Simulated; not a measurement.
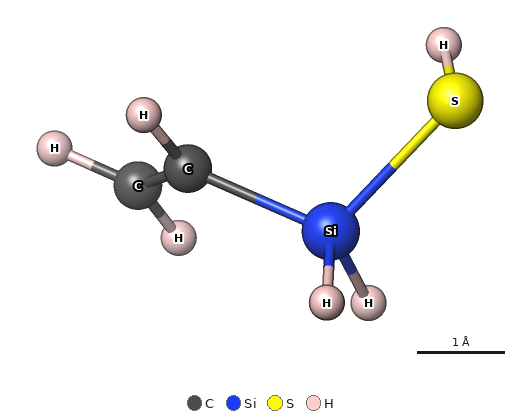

*The structure as given in the input (ball-and-stick view, seen at a tilt).*

**Run report: C₂H₆SSi, molecular dynamics**

The run: molecular dynamics of C₂H₆SSi, SMILES C=C[SiH2]S. Method and program: RKS PBE, rpa/def2-SVP.

The geometry comes from this level: PBE0-D4/def2-TZVP.

## Input file
```yaml
crystal:
  periodic: [false, false, false]
  atoms:
    - {symbol: C, position_ang: [-1.427423, 0.940361, -0.349553]}
    - {symbol: C, position_ang: [-0.376880, 0.692252, 0.428664]}
    - {symbol: Si, position_ang: [0.493127, -0.944778, 0.413154]}
    - {symbol: S, position_ang: [2.554395, -0.752510, -0.131290]}
    - {symbol: H, position_ang: [-1.827647, 0.187293, -1.023359]}
    - {symbol: H, position_ang: [-1.935812, 1.900640, -0.349851]}
    - {symbol: H, position_ang: [-0.009617, 1.481918, 1.081576]}
    - {symbol: H, position_ang: [-0.240793, -1.838751, -0.521168]}
    - {symbol: H, position_ang: [0.556816, -1.558989, 1.763662]}
    - {symbol: H, position_ang: [2.296738, -0.158537, -1.308936]}
basis:
  gaussian: {orbitals: def2-SVP}
hamiltonian: {xc: {name: PBE}}
correlation: {method: rpa}
md: {timestep: 1 fs, n_steps: 30, ensemble: nvt_nose_hoover, temperature: 500, initial_velocities: maxwell_boltzmann, seed: 237}
```

Run on 2 threads of Arm Neoverse V1, 23 GiB of memory available, shared host.

Command:
```bash
dft run in.yaml --threads 2 --pin off --events-out ev --progress --plain --max-ram 4352MiB
```

## The program's output
```
Error: forces are implemented only for Hartree–Fock and Kohn–Sham states of molecules, for MP2, coupled cluster and FCI on these and for active spaces without a correction or with SC-NEVPT2: ask for no forces
```

## What the run reported

```csv
quantity,value
outcome,refused by the program
```

## Diagnosis

The program refused the input: “forces are implemented only for Hartree–Fock and Kohn–Sham states of molecules, for MP2, coupled cluster and FCI on these and for active spaces without a correction or with SC-NEVPT2: ask for no forces”

Run time: the run behind this (10 atoms in its input) lasted 0.05 s of wall time on 2 threads of Arm Neoverse V1. The machine was shared with other jobs. The program was a development build.
